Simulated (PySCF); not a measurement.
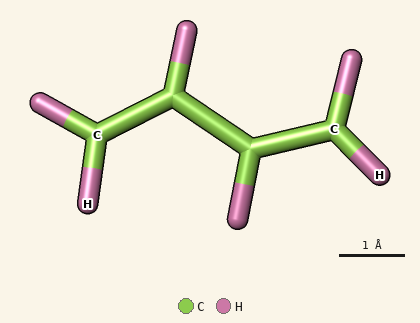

**Figure 1.** The input geometry (stick view, seen on its broad side). Bond lengths as drawn: C–C 1.33 to 1.48 Å and C–H 1.01 to 1.12 Å.

# Run report: C₄H₆, NMR shielding calculation

- system: C₄H₆ (1,3-butadiene), SMILES C=CC=C
- method: GIAO PBE0/pcSseg-1 NMR shielding, non-relativistic, gas phase (PySCF 2.14.0)

The geometry comes from this level: GFN2-xTB, MD frame at 11100 fs, 400 K. Figures and captions count atoms from 1; the log counts them from 0 in places.

Input file
```
{"job": {"kind": "nmr", "xc": "PBE0", "basis": "pcSseg-1", "pop": false}, "charge": 0, "multiplicity": 1}
C      5.989265     2.423402    -5.066111
C      5.446237     3.592331    -5.421897
C      6.016099     4.837053    -5.979671
C      5.233206     5.907940    -6.077477
H      7.075456     2.280447    -5.316493
H      5.439668     1.685322    -4.646348
H      4.342008     3.649539    -5.273399
H      7.037413     4.752912    -6.174824
H      5.531479     6.774737    -6.553643
H      4.181953     5.942862    -5.782593
```

The first line tells a small driver script what to run in PySCF; the rest is the geometry in Å.

Command:
```bash
OMP_NUM_THREADS=1 python <driver script> task.json out
```

The program's output
```
coarse grid: 8064 points
cycle   1  E = -155.7033185603  dE =  3.633e-01  |g| = 3.069e-01  |ddm| = 2.747e+00
cycle   2  E = -155.7089098208  dE = -5.591e-03  |g| = 2.826e-01  |ddm| = 5.024e-01
cycle   3  E = -155.7303573558  dE = -2.145e-02  |g| = 1.140e-02  |ddm| = 2.345e-01
cycle   4  E = -155.7303401633  dE =  1.719e-05  |g| = 1.412e-02  |ddm| = 2.318e-02
cycle   5  E = -155.7303959892  dE = -5.583e-05  |g| = 2.549e-03  |ddm| = 1.364e-02
cycle   6  E = -155.7303975200  dE = -1.531e-06  |g| = 6.241e-04  |ddm| = 2.280e-03
final grid: 77064 points
cycle   7  E = -155.7553666495  dE = -2.217e-05  |g| = 6.023e-03  |ddm| = 2.622e-02
cycle   8  E = -155.7553669233  dE = -2.738e-07  |g| = 5.957e-03  |ddm| = 1.017e-02
cycle   9  E = -155.7553762966  dE = -9.373e-06  |g| = 9.910e-04  |ddm| = 5.295e-03
cycle  10  E = -155.7553765442  dE = -2.476e-07  |g| = 1.264e-04  |ddm| = 8.231e-04
cycle  11  E = -155.7553765480  dE = -3.830e-09  |g| = 3.749e-05  |ddm| = 1.097e-04
cycle  12  E = -155.7553765483  dE = -3.347e-10  |g| = 1.404e-05  |ddm| = 4.694e-05
```

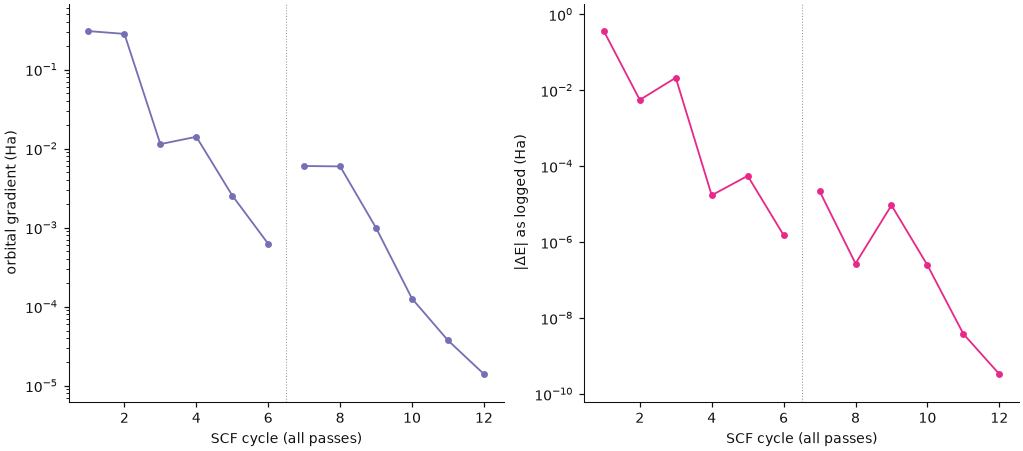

**Figure 2.** Convergence of the self-consistent field: orbital gradient and size of the energy change against the SCF cycle. The dotted line marks the change from a coarse to the final integration grid. The first 6 cycles use a coarse grid, the final grid takes over at cycle 7, and the field converges after 12 cycles in all.

```
converged SCF energy = -155.7553765483

GIAO shielding tensors (ppm)
atom      isotropic    diamagn.    paramagn.     s11        s22        s33       span
  0 C       64.427     247.110    -182.683    -50.880     80.268    163.893    214.773
  1 C       29.730     273.577    -243.847    -84.829     38.911    135.108    219.937
  2 C       44.780     262.437    -217.657    -64.267     38.567    160.040    224.307
  3 C       60.685     244.454    -183.769    -43.196     60.665    164.585    207.781
  4 H       25.585      24.195       1.389     22.578     24.625     29.551      6.973
  5 H       26.821      43.356     -16.535     23.349     26.985     30.129      6.780
  6 H       24.857      51.185     -26.328     22.293     23.310     28.968      6.676
  7 H       25.326      23.348       1.978     22.141     25.516     28.320      6.179
  8 H       27.060      16.890      10.170     24.584     26.675     29.921      5.337
  9 H       25.725      34.956      -9.230     23.421     25.259     28.496      5.075
```

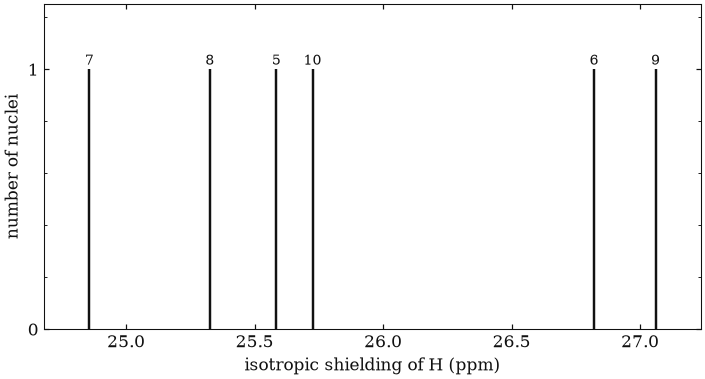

**Figure 3.** Isotropic shieldings of the hydrogen nuclei in this fixed geometry, labelled by atom number; shielding grows to the right, so chemical shift grows to the left. The least shielded is H7 (24.9 ppm), the most shielded H9 (27.1 ppm).

Key numbers

- outcome: converged
- total energy: −155.755377 hartree
- HOMO: −6.88 eV
- LUMO: −0.87 eV
- dipole moment: 0.24 D
- isotropic shielding, C: 29.7 to 64.4 ppm
- isotropic shielding, H: 24.9 to 27.1 ppm
- hardware: 1 CPU thread, shared host
- wall time: 4.5 s
- peak memory: 0.47 GiB

Hardware: one thread of Arm Neoverse V1. The machine was shared with other jobs.
